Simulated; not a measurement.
Run report: Re, single-point calculation

System: Re (2 atoms in the cell).
Method: DFT, PBEsol, plane waves, PAW.

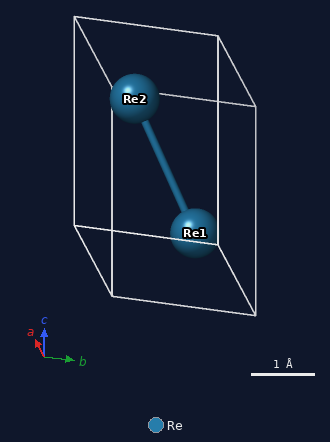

*The input geometry (ball-and-stick view of the cell of the calculation, seen at an oblique angle; atoms are numbered from 1 in the order of the input). An atom can appear more than once, as a periodic image.*

What the run reported

| quantity | value |
| --- | --- |
| outcome | refused by the program |
| space group (tolerance 0.01 Å) | P6₃/mmc (194) |
| hardware | 1 thread of Arm Neoverse V1, 112 GiB of memory available, shared host |

What went wrong

This input holds a deliberate fault: a value of the wrong type (`magnetization.spin_polarized`). The program refused the input: “YAML parse error: error: line 35 column 19: expected string scalar --> <input>:35:19 | 33 | populations: true 34 | magnetization: 35 | spin_polarized: [1, 2] | ^ expected string scalar”

The input
```yaml
crystal:
  lattice:
    - [2.3847353877, 0.0, 0.0]
    - [-1.1923676938, 2.065241427, 0.0]
    - [0.0, 0.0, 3.8418223527]
  atoms:
    - { symbol: Re, position: [0.3333333333, 0.6666666667, 0.25] }
    - { symbol: Re, position: [0.6666666667, 0.3333333333, 0.75] }
kpoints:
  mp_grid: { grid: [18, 18, 10] }
  band_path:
    path:
      - [0.0, 0.0, 0.0]
      - [0.5, 0.0, 0.0]
      - [0.3333333333, 0.3333333333, 0.0]
      - [0.0, 0.0, 0.0]
      - [0.0, 0.0, 0.5]
      - [0.5, 0.0, 0.5]
      - [0.3333333333, 0.3333333333, 0.5]
      - [0.0, 0.0, 0.5]
      - [0.5, 0.0, 0.5]
    npoints: 8
scf:
  occupations: { method: fermi_dirac, width: 0.05 }
  max_iter: 80
hamiltonian:
  xc: pbesol
  pseudopotentials: { kind: paw }
output:
  forces: true
  stress: true
  eigenvalues: true
  populations: true
magnetization:
  spin_polarized: [1, 2]
```

Run as:
```bash
dft run input.yaml --threads 1 --pin off --max-ram 2048MiB --backend cpu --events-out ev --progress --plain --runs-dir out
```

Output
```
Error: YAML parse error: error: line 35 column 19: expected string scalar
  --> <input>:35:19
   |
33 |   populations: true
34 | magnetization:
35 |   spin_polarized: [1, 2]
   |                   ^ expected string scalar
```

The run behind this (2 atoms in its input) lasted 0.03 s of wall time on one thread of Arm Neoverse V1. The machine was shared with other jobs. The program was a development build.
